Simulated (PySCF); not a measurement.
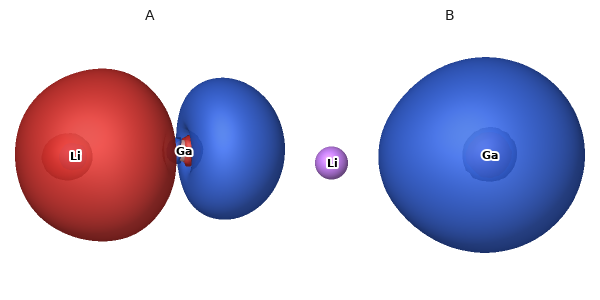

LiGa. Two frontier orbitals, each drawn at the value that holds 80 % of its norm (blue and red are the two phases), in no order; of a degenerate pair one member is drawn.

Method: PBE0/aug-pcseg-1, non-relativistic, at a bond length of 2.882 Å (PySCF 2.14.0).

Label each orbital by symmetry, say whether it is occupied, and order them by energy.

Answer. Orbital B: σ, occupied, −9.29 eV; mainly on Ga (100 %).
Orbital A: σ, occupied, −3.62 eV; shared between the atoms (Li 40 %, Ga 60 %).
